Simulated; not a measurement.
```xyz
5
charge 0, multiplicity 1
C    -0.4919    0.5212   -0.4310
Si    0.4971   -0.5268    0.4357
S     1.6258   -1.7254    1.4281
H    -0.5556    1.5680   -0.1636
H    -1.0754    0.1630   -1.2693
```

What structure does this define?

The molecule is CH₂SSi. All atoms lie on one plane. Coordination: 1 C trigonal planar; 1 Si linear.

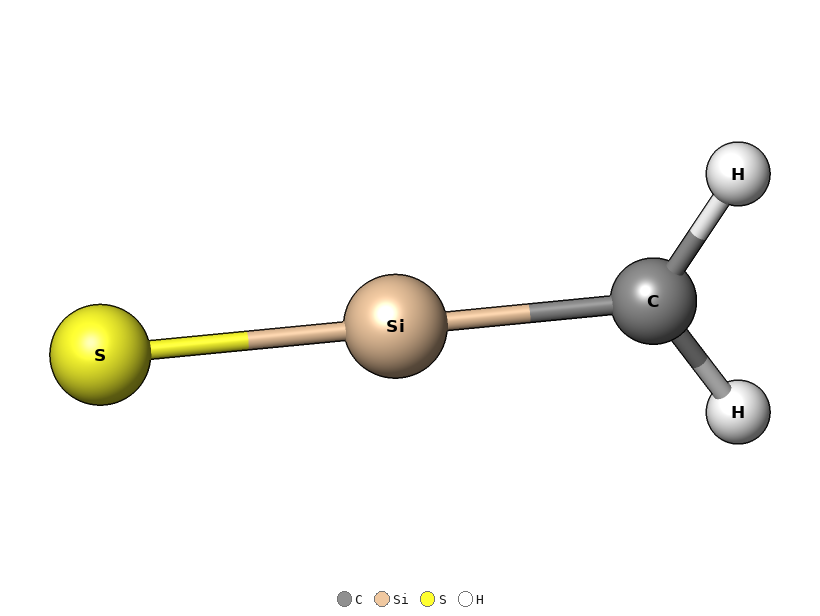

Source: calculation with the program.

Cost: the wB97M-V/def2-TZVPP run behind this (5 atoms in its input) took 6 s of wall time on 2 threads of Arm Neoverse V1. The host was shared, and the program was a development build.
